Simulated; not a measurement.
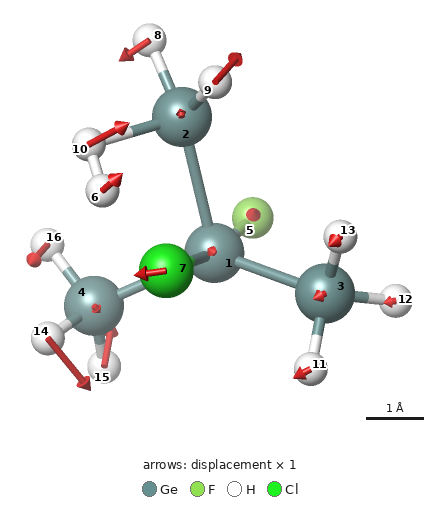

A constrained relaxation of Ge4H10ClF. The starting structure is drawn; red arrows show the displacements, at their true length. The two geometries are superimposed by the best rigid fit.

Style: ball-and-stick. Shown at a tilt.

The reaction that was planned forms Ge1–Cl7, Ge2–H6 and breaks Ge1–Ge2, H6–Cl7 (atoms numbered from 1 in input order).

Computed with RKS PBE0-D4/def2-SVP.

Input file:
```yaml
crystal:
  periodic: [false, false, false]
  atoms:
    - {symbol: Ge, position_ang: [-0.626500, -0.517700, -0.165900]}
    - {symbol: Ge, position_ang: [-0.472200, 2.058100, 0.088400]}
    - {symbol: Ge, position_ang: [0.006800, -1.060000, -2.460100]}
    - {symbol: Ge, position_ang: [-0.252300, -1.391200, 2.090200]}
    - {symbol: F, position_ang: [-2.517900, -0.467100, -0.178200]}
    - {symbol: H, position_ang: [1.716400, 1.379100, 0.844000]}
    - {symbol: Cl, position_ang: [1.984200, -0.019700, -0.312100]}
    - {symbol: H, position_ang: [-1.195600, 3.248800, 0.846200]}
    - {symbol: H, position_ang: [0.294500, 2.950700, -0.945500]}
    - {symbol: H, position_ang: [1.148000, 2.055200, 1.243100]}
    - {symbol: H, position_ang: [1.061700, -2.129100, -2.468300]}
    - {symbol: H, position_ang: [-1.139400, -1.556700, -3.308900]}
    - {symbol: H, position_ang: [0.562000, 0.175000, -3.112700]}
    - {symbol: H, position_ang: [1.202800, -1.537100, 2.428300]}
    - {symbol: H, position_ang: [-0.910600, -2.731400, 2.306500]}
    - {symbol: H, position_ang: [-0.861900, -0.456800, 3.105000]}
basis:
  gaussian: {orbitals: def2-SVP}
hamiltonian: {xc: pbe0, dispersion: d4}
relax: {f_tol: 0.04, max_steps: 150, escape_saddle: false, constraints: [{distance: [0, 6]}, {distance: [1, 5]}, {distance: [0, 1]}, {distance: [5, 6]}]}
```

Command:
```bash
dft run in.yaml --threads 4 --pin off --events-out ev --progress --plain --max-ram 41984MiB --backend cuda --devices 0, --max-vram 37GiB
```

**Which element moves most?**

Hydrogen: up to 1.33 Å, against 0.60 Å for chlorine.

**What did the optimiser do to the structure, and how much energy did it gain?**

Over 18 geometry steps the energy falls by 0.515 eV. Largest force component left free by the constraints: 1.8 eV/Å at the start, 0.029 eV/Å at the end. The forces were under the threshold at step 16 (counted from 0), but the run went on from there. H14 moves most after the best rigid fit: 1.33 Å. Largest moves by element: H 1.33 Å, Cl 0.60 Å, F 0.34 Å, Ge 0.27 Å. Among the contacts that change: Ge2–H10 1.990 → 1.832 Å, Ge1–F5 1.892 → 1.812 Å, Ge2–H8 1.586 → 1.547 Å, Ge3–H11 1.502 → 1.535 Å. Among the angles between lasting bonds that change: Ge1–Ge2–H8 140.0° → 123.0°, H8–Ge2–H9 96.4° → 108.0°, Ge3–Ge1–Ge4 138.4° → 129.4°. Among other motions, groups turn about Ge1–Ge4 by about 45°, Ge1–Ge2 by about 40°. The run took about 80 s of wall time on a shared GPU.

Hardware: one NVIDIA H100 GPU, with 4 threads of AMD EPYC 7R13. The host and GPU were shared with other jobs. The program was a development build.
